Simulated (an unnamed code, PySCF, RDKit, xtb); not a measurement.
**C3N: a search for the lowest isomer**

Task: start from the formula C3N (odd number of electrons), draw up candidate structures, narrow them down in stages, and characterise the one that lies lowest at 298.15 K.

The funnel: GFN2-xTB relaxations, single points with a density functional, relaxations at PBE0-D3(BJ)/def2-SVP, harmonic vibrations, and a last energy at a higher level. All values are calculated.

6 further runs of the same task are left out: 6 set aside as unsound or not needed.

**1. Candidates**

A program enumerates the bonding patterns with one Lewis structure each (two rings at most, one unusual centre or charged pair), with their diastereomers. O–O, O–halogen and N–halogen bonds and N–N–N chains are not drawn. That gives 5 candidates.

```
label              SMILES     spin
 c138        [C]1=C2N=C12  doublet
 c315            [C]#CC#N  doublet
 c693      [C]#C[N+]#[C-]  doublet
 c953  [C]1=C2[C-]=[N+]12  doublet
 c976        [C]=C1[C]=N1  doublet
```

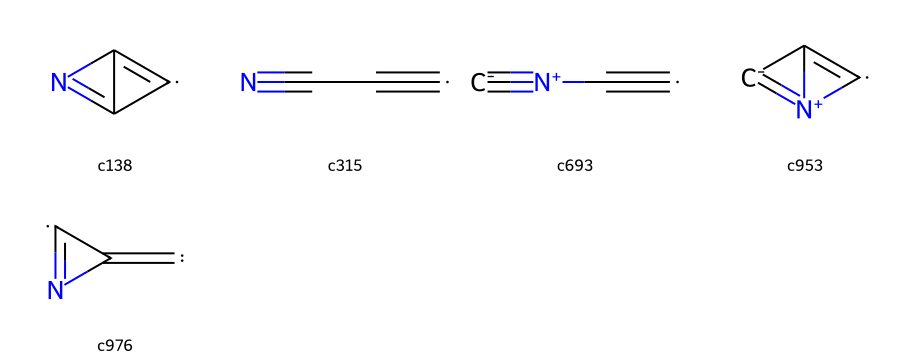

Structural formulas of the candidates.

Candidates are built by distance geometry, with a force field where one applies, in up to four conformers (letters a to d). 10 starts with atoms placed at random are added, to find patterns that the rules miss.

**2. Cheap relaxation of all starts**

All 15 starts are relaxed the same way. One of them, c274 (atoms placed at random), in full:

start.xyz

```xyz
4
c274
C      0.058260    -0.523430     0.791580
C     -0.607080     0.479940    -1.284790
C      0.084810    -1.300460    -0.366740
N      1.349110     0.104410     0.192560
```

The run is started by

```sh
$ xtb start.xyz --gfn 2 --opt --uhf 1
```

Output (excerpt; [...] marks lines left out):

```text
* xtb version 6.7.1
[...]
          :  # basis functions                  16          :
[...]
          :  # electrons                        17          :
[...]
          :  Hamiltonian                  GFN2-xTB          :
[...]
          :  net charge                          0          :
          :  unpaired electrons                  1          :
[...]
   *** convergence criteria satisfied after 18 iterations ***
[...]
   *** GEOMETRY OPTIMIZATION CONVERGED AFTER 20 ITERATIONS ***
[...]
   *** convergence criteria satisfied after 3 iterations ***
[...]
         ::                     SUMMARY                     ::
         :::::::::::::::::::::::::::::::::::::::::::::::::::::
         :: total energy              -8.983449306039 Eh    ::
         :: gradient norm              0.000232339548 Eh/a0 ::
         :: HOMO-LUMO gap              2.069047250192 eV    ::
         ::.................................................::
         :: SCC energy                -9.094772036646 Eh    ::
         :: -> isotropic ES           -0.004997480854 Eh    ::
         :: -> anisotropic ES          0.002626396793 Eh    ::
         :: -> anisotropic XC          0.009080087583 Eh    ::
         :: -> dispersion             -0.001671602772 Eh    ::
         :: repulsion energy           0.111322730608 Eh    ::
         :: add. restraining           0.000000000000 Eh    ::
         :: total charge               0.000000000000 e     ::
         :::::::::::::::::::::::::::::::::::::::::::::::::::::
[...]
         9        1.0001           -0.4326080             -11.7719 (HOMO)
        10                         -0.3565719              -9.7028 (LUMO)
[...]
          | TOTAL ENERGY               -8.983449306039 Eh   |
          | GRADIENT NORM               0.000232339548 Eh/α |
          | HOMO-LUMO GAP               2.069047250192 eV   |
           -------------------------------------------------
[...]
```

**3. The minima found**

15 of the 15 relaxations converged; 10 ended on a minimum already found. 5 distinct structures remain:

```
label             start    SMILES after     spin  energy (kcal/mol)
c315a             drawn        [C]#CC#N  doublet                0.0
 c587  random and drawn  [C]#C[N+]#[C-]  doublet               20.8
 c903  random and drawn    [C]=C1[C]=N1  doublet               64.2
 c274  random and drawn    [C]1=C2N=C12  doublet               72.8
c138a             drawn    [C]1=C2N=C12  doublet               73.5
```

GFN2-xTB has no spin polarisation, so it can't rank spin states and is rough for open shells.

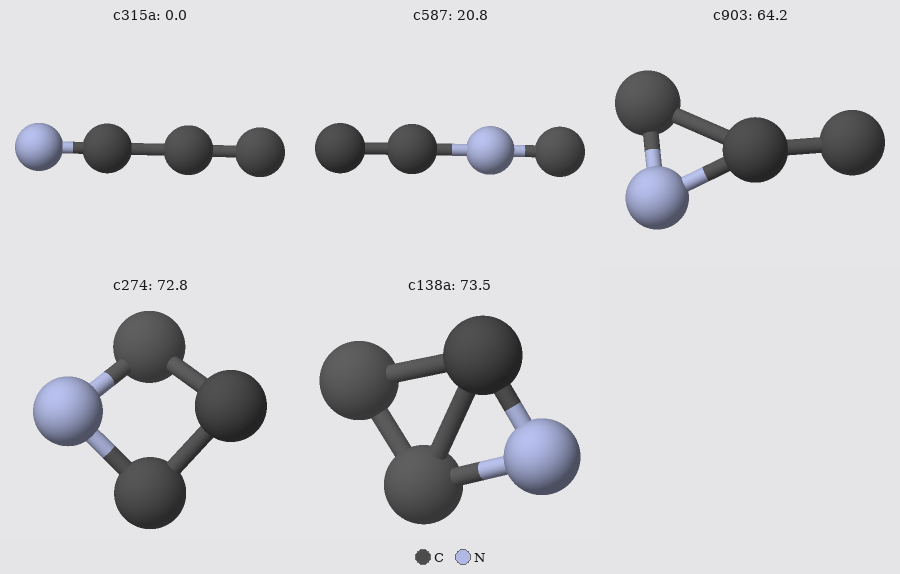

The 5 lowest minima that did not fall apart, with their GFN2-xTB energies in kcal/mol.

**4. Second filter: single points**

A choice of the minima (the low ones first, few conformers of a pattern, up to a cap) and the lowest that fell apart get a single point at r2SCAN-D4/def2-SVP on the tight-binding geometry, and one at HF/STO-3G for comparison. The first, c315a:

input.yaml

```yaml
crystal:
  periodic: [false, false, false]
  atoms:
    - {symbol: C, position_ang: [1.657698, 0.314010, -0.440532]}
    - {symbol: C, position_ang: [0.742174, 0.617277, 0.280879]}
    - {symbol: C, position_ang: [-0.303945, 0.952070, 1.093694]}
    - {symbol: N, position_ang: [-1.180397, 1.236323, 1.774419]}
basis:
  gaussian:
    orbitals: def2-SVP
scf:
  lower_state_search: off
magnetization:
  spin_polarized: true
  initial_magnetization: 1
hamiltonian:
  xc: r2scan
  dispersion: d4
```

The run is started by

```sh
$ dft run input.yaml --threads 1 --pin off --max-ram 2610MiB --events-out events.jsonl --progress --plain --runs-dir runs
```

Output (excerpt; [...] marks lines left out):

```text
Warning: RAYON_NUM_THREADS=1 ignored (pool sized by the plan → 1); use --threads N
Functional definition: r2SCAN
  name "r2SCAN"
[...]
646 factors; their error is unknown
[...]
mean field -4588.45594684 eV, -168.6226458794 hartree, gradient 7.2e-6 eV, S^2 0.834596; 0 other end points of the search recorded, 0 dependent functions left out
reference -4588.45595224 eV, -168.6226460777 hartree; 13, 12 occupied and 43, 44 virtual orbitals, 646 factors
Total energy: -4588.47146145 eV, -168.6232160306 hartree
Checks for a lower state left out: stability, starts, cluster_reference, orbital_swaps, neighbouring_geometries, increment
```

Wall time 2.4 s (1 thread of Intel Xeon Platinum 8375C at 2.90GHz (Ice Lake), shared host).

Relative energies in kcal/mol, each column from its lowest structure that stays in one piece:

```
label          SMILES     spin  GFN2-xTB  HF/STO-3G  r2SCAN-D4/def2-SVP
c315a        [C]#CC#N  doublet       0.0        0.0                 0.0
 c587  [C]#C[N+]#[C-]  doublet      20.8       34.4                25.8
 c903    [C]=C1[C]=N1  doublet      64.2       88.0                52.8
 c274    [C]1=C2N=C12  doublet      72.8      111.9                76.3
```

**5. Relaxing the best candidates**

3 candidates are relaxed at PBE0-D3(BJ)/def2-SVP (chosen among the lowest in one piece); 1 did not finish. The first, c315a:

input.xyz

```xyz
4
C3N
C      1.657698     0.314010    -0.440532
C      0.742174     0.617277     0.280879
C     -0.303945     0.952070     1.093694
N     -1.180397     1.236323     1.774419
```

calc.py

```python
from pyscf import gto, dft
from pyscf.geomopt.geometric_solver import kernel as optimise

mol = gto.Mole()
mol.atom = 'input.xyz'
mol.verbose = 3
mol.basis = 'def2-svp'
mol.spin = 1
mol.max_memory = 1860
mol.build()

myscf = dft.UKS(mol, xc='pbe0')
myscf = myscf.density_fit(auxbasis='def2-universal-jkfit')
myscf.max_cycle = 100
myscf.conv_tol = 1e-10
myscf.disp = 'd3bj'
myscf.grids.level = 4
converged, mol_eq = optimise(myscf, maxsteps=100, convergence_set='GAU_TIGHT')
print('converged:', converged)
print(mol_eq.tostring())

myscf.reset(mol_eq)
mol = mol_eq
myscf.kernel()
if not myscf.converged:
    myscf = myscf.newton().run(myscf.mo_coeff, myscf.mo_occ)
e_tot = myscf.e_tot
print('Final energy', e_tot)
```

The run is started by

```sh
$ OMP_NUM_THREADS=1 python calc.py
```

Output:

```text
#|     Arguments passed to driver run_optimizer():      |#
convergence_set           GAU_TIGHT
maxiter                   100
----------------------------------------------------------
Custom engine selected.
Bonds will be generated from interatomic distances less than 1.20 times sum of covalent radii
12 internal coordinates being used (instead of 12 Cartesians)
Internal coordinate system (atoms numbered from 1):
Distance 1-2
Distance 2-3
Distance 3-4
LinearAngleX 1-2-3
LinearAngleY 1-2-3
LinearAngleX 2-3-4
LinearAngleY 2-3-4
Translation-X 1-4
Translation-Y 1-4
Translation-Z 1-4
Rotation-A 1-4
Rotation-B 1-4
Rotation-C 1-4
> ===== Optimization Info: ====
> Job type: Energy minimization
> Maximum number of optimization cycles: 100
> Initial / maximum trust radius (Angstrom): 0.100 / 0.300
> Convergence Criteria:
> Will converge when all 5 criteria are reached:
>  |Delta-E| < 1.00e-06
>  RMS-Grad  < 1.00e-05
>  Max-Grad  < 1.50e-05
>  RMS-Disp  < 4.00e-05
>  Max-Disp  < 6.00e-05
> === End Optimization Info ===

Geometry optimization cycle 1
Cartesian coordinates (Angstrom)
 Atom        New coordinates             dX        dY        dZ
   C   1.657698   0.314010  -0.440532   -0.000000  0.000000  0.000000
   C   0.742174   0.617277   0.280879    0.000000  0.000000  0.000000
   C  -0.303945   0.952070   1.093694    0.000000  0.000000  0.000000
   N  -1.180397   1.236323   1.774419    0.000000  0.000000  0.000000

WARN: Mole.unit (angstrom) is changed to Bohr

WARN: HOMO -0.321710135674732 >= LUMO -0.321710135674732

converged SCF energy = -168.518372431808  <S^2> = 0.81034863  2S+1 = 2.0594646
--------------- DFUKS_Scanner gradients ---------------
         x                y                z
0 C    -0.0189236419     0.0060372004     0.0146912835
1 C     0.0100103823    -0.0028457669    -0.0075712376
2 C    -0.0232162603     0.0070633121     0.0178342792
3 N     0.0321307184    -0.0102552718    -0.0249536630
----------------------------------------------
cycle 1: E = -168.518372432  dE = -168.518  norm(grad) = 0.0586788
Step    0 : Gradient = 2.934e-02/4.196e-02 (rms/max) Energy = -168.5183724318
Hessian Eigenvalues: 5.00000e-02 5.00000e-02 5.00000e-02 ... 5.16696e-01 1.02641e+00 1.37714e+00

Geometry optimization cycle 2
Cartesian coordinates (Angstrom)
 Atom        New coordinates             dX        dY        dZ
   C   1.673108   0.309474  -0.451866    0.015410 -0.004536 -0.011334
   C   0.746849   0.614924   0.276267    0.004675 -0.002353 -0.004612
   C  -0.307944   0.953824   1.096612   -0.003999  0.001754  0.002918
   N  -1.196534   1.241481   1.787418   -0.016137  0.005158  0.012999
converged SCF energy = -168.519407028028  <S^2> = 0.81746707  2S+1 = 2.066366
--------------- DFUKS_Scanner gradients ---------------
         x                y                z
0 C     0.0009508027    -0.0004619609    -0.0008905099
1 C     0.0008102215     0.0000983252    -0.0003571414
2 C    -0.0027336376     0.0005897310     0.0020099755
3 N     0.0009733039    -0.0002268248    -0.0007614248
----------------------------------------------
cycle 2: E = -168.519407028  dE = -0.0010346  norm(grad) = 0.00401786
Step    1 : Displace = 1.516e-02/2.135e-02 (rms/max) Trust = 1.000e-01 (=) Grad = 2.009e-03/3.444e-03 (rms/max) E (change) = -168.5194070280 (-1.035e-03) Quality = 0.964
Hessian Eigenvalues: 5.00000e-02 5.00000e-02 5.00000e-02 ... 5.38228e-01 1.05438e+00 1.31468e+00

Geometry optimization cycle 3
Cartesian coordinates (Angstrom)
 Atom        New coordinates             dX        dY        dZ
   C   1.672336   0.310089  -0.450783   -0.000772  0.000615  0.001083
   C   0.745852   0.614678   0.276378   -0.000997 -0.000245  0.000112
   C  -0.306946   0.953724   1.095663    0.000998 -0.000101 -0.000949
   N  -1.195792   1.241242   1.787136    0.000742 -0.000239 -0.000282
converged SCF energy = -168.519413881485  <S^2> = 0.81751533  2S+1 = 2.0664127
--------------- DFUKS_Scanner gradients ---------------
         x                y                z
0 C    -0.0001146744    -0.0000814963    -0.0000251018
1 C     0.0003288558     0.0001602099    -0.0000429436
2 C    -0.0002679821    -0.0001155845     0.0001150492
3 N     0.0000544534     0.0000360641    -0.0000460294
----------------------------------------------
cycle 3: E = -168.519413881  dE = -6.85346e-06  norm(grad) = 0.000510759
Step    2 : Displace = 1.203e-03/1.457e-03 (rms/max) Trust = 1.414e-01 (+) Grad = 2.554e-04/3.683e-04 (rms/max) E (change) = -168.5194138815 (-6.853e-06) Quality = 1.106
Hessian Eigenvalues: 4.99987e-02 5.00000e-02 5.00000e-02 ... 5.20998e-01 1.08763e+00 1.31844e+00

Geometry optimization cycle 4
Cartesian coordinates (Angstrom)
 Atom        New coordinates             dX        dY        dZ
   C   1.672529   0.310416  -0.450484    0.000193  0.000327  0.000299
   C   0.745360   0.614290   0.276129   -0.000492 -0.000388 -0.000249
   C  -0.306884   0.953832   1.095450    0.000061  0.000108 -0.000214
   N  -1.195586   1.241234   1.787252    0.000206 -0.000008  0.000116
converged SCF energy = -168.51941434036  <S^2> = 0.81757126  2S+1 = 2.0664668
--------------- DFUKS_Scanner gradients ---------------
         x                y                z
0 C    -0.0000898800    -0.0000606779    -0.0000166775
1 C     0.0000865803     0.0001623856     0.0000940972
2 C     0.0000388268    -0.0001422076    -0.0001007599
3 N    -0.0000348803     0.0000396192     0.0000243614
----------------------------------------------
cycle 4: E = -168.51941434  dE = -4.58876e-07  norm(grad) = 0.000300035
Step    3 : Displace = 4.454e-04/6.815e-04 (rms/max) Trust = 2.000e-01 (+) Grad = 1.500e-04/2.067e-04 (rms/max) E (change) = -168.5194143404 (-4.589e-07) Quality = 1.530
Hessian Eigenvalues: 4.98753e-02 5.00000e-02 5.00000e-02 ... 6.93544e-01 1.08483e+00 1.35865e+00

Geometry optimization cycle 5
Cartesian coordinates (Angstrom)
 Atom        New coordinates             dX        dY        dZ
   C   1.673068   0.311092  -0.450016    0.000539  0.000676  0.000468
   C   0.744529   0.613463   0.275510   -0.000831 -0.000828 -0.000619
   C  -0.306974   0.954000   1.095178   -0.000089  0.000169 -0.000272
   N  -1.195282   1.241319   1.787556    0.000304  0.000085  0.000304
converged SCF energy = -168.519414768495  <S^2> = 0.81760274  2S+1 = 2.0664973
--------------- DFUKS_Scanner gradients ---------------
         x                y                z
0 C    -0.0000270899    -0.0000238260    -0.0000102395
1 C    -0.0000929882     0.0000784489     0.0001312532
2 C     0.0001932309    -0.0000672572    -0.0001755005
3 N    -0.0000725035     0.0000116162     0.0000555861
----------------------------------------------
cycle 5: E = -168.519414768  dE = -4.28135e-07  norm(grad) = 0.000338494
Step    4 : Displace = 8.601e-04/1.348e-03 (rms/max) Trust = 2.828e-01 (+) Grad = 1.692e-04/2.696e-04 (rms/max) E (change) = -168.5194147685 (-4.281e-07) Quality = 1.252
Hessian Eigenvalues: 4.90785e-02 5.00000e-02 5.00000e-02 ... 7.01042e-01 1.08252e+00 1.35628e+00

Geometry optimization cycle 6
Cartesian coordinates (Angstrom)
 Atom        New coordinates             dX        dY        dZ
   C   1.673366   0.311462  -0.449868    0.000298  0.000369  0.000148
   C   0.744216   0.613083   0.275188   -0.000314 -0.000380 -0.000322
   C  -0.307111   0.953984   1.095118   -0.000137 -0.000016 -0.000060
   N  -1.195185   1.241428   1.787699    0.000097  0.000109  0.000143
converged SCF energy = -168.519414856532  <S^2> = 0.81758306  2S+1 = 2.0664782
--------------- DFUKS_Scanner gradients ---------------
         x                y                z
0 C    -0.0000025505    -0.0000071044    -0.0000050995
1 C    -0.0000530955     0.0000131484     0.0000552051
2 C     0.0000879951     0.0000012557    -0.0000737056
3 N    -0.0000316881    -0.0000083679     0.0000247211
----------------------------------------------
cycle 6: E = -168.519414857  dE = -8.80368e-08  norm(grad) = 0.000144862
Step    5 : Displace = 3.948e-04/6.067e-04 (rms/max) Trust = 3.000e-01 (+) Grad = 7.243e-05/1.148e-04 (rms/max) E (change) = -168.5194148565 (-8.804e-08) Quality = 1.258
Hessian Eigenvalues: 4.74784e-02 5.00000e-02 5.00000e-02 ... 5.83878e-01 1.08239e+00 1.32126e+00

Geometry optimization cycle 7
Cartesian coordinates (Angstrom)
 Atom        New coordinates             dX        dY        dZ
   C   1.673471   0.311650  -0.449861    0.000105  0.000188  0.000007
   C   0.744144   0.612988   0.275079   -0.000072 -0.000095 -0.000109
   C  -0.307197   0.953891   1.095119   -0.000086 -0.000093  0.000002
   N  -1.195176   1.241497   1.787725    0.000009  0.000070  0.000026
converged SCF energy = -168.519414871754  <S^2> = 0.81757197  2S+1 = 2.0664675
--------------- DFUKS_Scanner gradients ---------------
         x                y                z
0 C     0.0000030593    -0.0000026174    -0.0000028586
1 C    -0.0000075854    -0.0000074692     0.0000071555
2 C     0.0000045442     0.0000206075    -0.0000029401
3 N     0.0000006530    -0.0000115941    -0.0000002393
----------------------------------------------
cycle 7: E = -168.519414872  dE = -1.52218e-08  norm(grad) = 2.78887e-05
Step    6 : Displace = 1.418e-04/1.751e-04 (rms/max) Trust = 3.000e-01 (=) Grad = 1.394e-05/2.131e-05 (rms/max) E (change) = -168.5194148718 (-1.522e-08) Quality = 1.225
Hessian Eigenvalues: 4.52114e-02 4.99998e-02 5.00000e-02 ... 6.31052e-01 1.08442e+00 1.35379e+00

Geometry optimization cycle 8
Cartesian coordinates (Angstrom)
 Atom        New coordinates             dX        dY        dZ
   C   1.673499   0.311766  -0.449881    0.000028  0.000116 -0.000020
   C   0.744134   0.612997   0.275050   -0.000010  0.000009 -0.000028
   C  -0.307239   0.953812   1.095115   -0.000042 -0.000079 -0.000004
   N  -1.195195   1.241517   1.787708   -0.000018  0.000020 -0.000017
converged SCF energy = -168.519414874867  <S^2> = 0.81756673  2S+1 = 2.0664624
--------------- DFUKS_Scanner gradients ---------------
         x                y                z
0 C    -0.0000032976    -0.0000002674     0.0000026362
1 C     0.0000128658    -0.0000082038    -0.0000094122
2 C    -0.0000098243     0.0000118097     0.0000080891
3 N     0.0000009319    -0.0000044091    -0.0000002004
----------------------------------------------
cycle 8: E = -168.519414875  dE = -3.11294e-09  norm(grad) = 2.57116e-05
Step    7 : Displace = 5.711e-05/7.833e-05 (rms/max) Trust = 3.000e-01 (=) Grad = 1.286e-05/1.793e-05 (rms/max) E (change) = -168.5194148749 (-3.113e-09) Quality = 1.374
Hessian Eigenvalues: 3.68267e-02 4.99987e-02 5.00000e-02 ... 7.09250e-01 1.09818e+00 1.35050e+00

Geometry optimization cycle 9
Cartesian coordinates (Angstrom)
 Atom        New coordinates             dX        dY        dZ
   C   1.673517   0.311887  -0.449903    0.000017  0.000121 -0.000022
   C   0.744116   0.613025   0.275027   -0.000018  0.000028 -0.000024
   C  -0.307271   0.953756   1.095098   -0.000032 -0.000056 -0.000017
   N  -1.195216   1.241509   1.787682   -0.000021 -0.000008 -0.000025
converged SCF energy = -168.519414875865  <S^2> = 0.81756687  2S+1 = 2.0664626
--------------- DFUKS_Scanner gradients ---------------
         x                y                z
0 C     0.0000023069    -0.0000017525    -0.0000013237
1 C     0.0000035084    -0.0000016286    -0.0000026845
2 C    -0.0000098753     0.0000031723     0.0000081655
3 N     0.0000047387    -0.0000008589    -0.0000030488
----------------------------------------------
cycle 9: E = -168.519414876  dE = -9.98227e-10  norm(grad) = 1.54616e-05
Step    8 : Displace = 3.016e-05/4.919e-05 (rms/max) Trust = 3.000e-01 (=) Grad = 7.731e-06/1.320e-05 (rms/max) E (change) = -168.5194148759 (-9.982e-10) Quality = 1.243
Hessian Eigenvalues: 3.68267e-02 4.99987e-02 5.00000e-02 ... 7.09250e-01 1.09818e+00 1.35050e+00
Converged! =D

converged: True
C           1.67351653        0.31188682       -0.44990255
C           0.74411648        0.61302451        0.27502682
C          -0.30727075        0.95375627        1.09509833
N          -1.19521591        1.24150920        1.78768213

WARN: HOMO -0.321014291999937 >= LUMO -0.321014291999937

converged SCF energy = -168.519414875885  <S^2> = 0.81756516  2S+1 = 2.0664609
Final energy -168.51941487588482
```

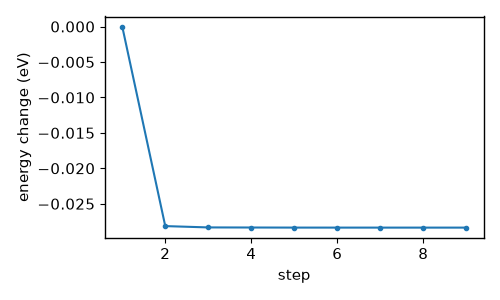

Energy along the run, all evaluated steps.

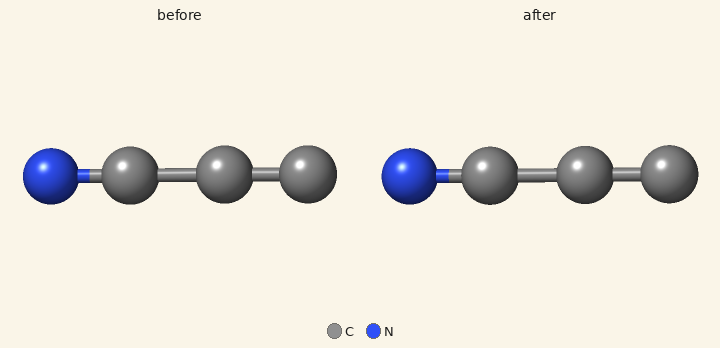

Before and after, at one scale.

After the run. Bond lengths: C1–C2 1.217 Å, C2–C3 1.376 Å, C3–N4 1.162 Å. Angles: C1–C2–C3 180.0°, C2–C3–N4 180.0°.

**6. After refinement**

```
label     spin  r2SCAN-D4/def2-SVP (kcal/mol)  PBE0-D3(BJ)/def2-SVP, relaxed (kcal/mol)
c315a  doublet                            0.0                                       0.0
 c903  doublet                           52.8                                      48.9
```

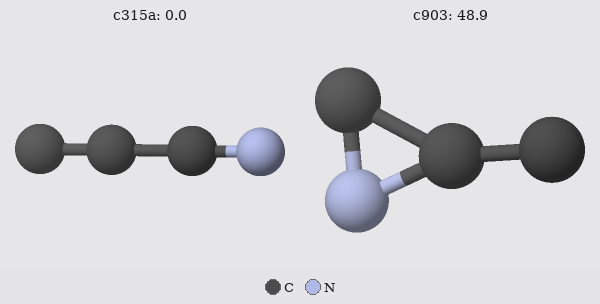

The relaxed structures, with energies at PBE0-D3(BJ)/def2-SVP in kcal/mol.

(Part 1 of 2 ends here.)
